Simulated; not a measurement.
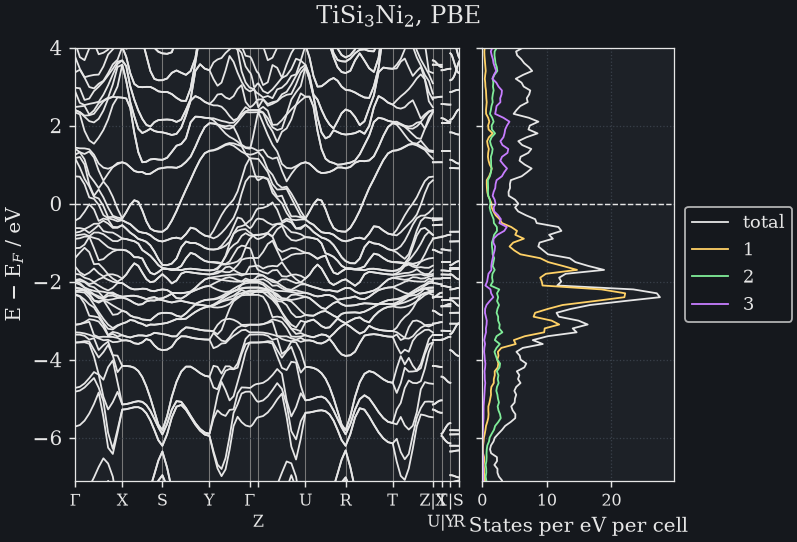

Band structure and density of states. Energies are counted from the Fermi level. The partial curves are projected on Löwdin-orthogonalised atomic shells.

Calculation on TiSi$_{3}$Ni$_{2}$, space group Pmmn (No. 59), 12 atoms in the cell.

Level of theory: DFT PBE, scalar-relativistic, plane waves, PAW, no spin polarisation, 12×12×4 k mesh, 420 eV cutoff.

### The numbered curves are projections. Which is which? The candidates: Ni 3d, Si 3p, Ti 3d.

1 is Ni 3d; 2 is Si 3p; 3 is Ti 3d.

### Does this material conduct, going by its bands?

A metal: bands cross the Fermi level along this path.

The run has no spin polarisation, so a magnetic state may lie lower. The structure is an invented one, so it need not be a known or stable phase.

Time and hardware: the PBE single point behind this (12 atoms in its input) took 1.7 min on 4 threads of Intel Xeon at 2.7 GHz, with a peak memory of 2.1 GiB. The host was shared with other jobs. The program was a development build.
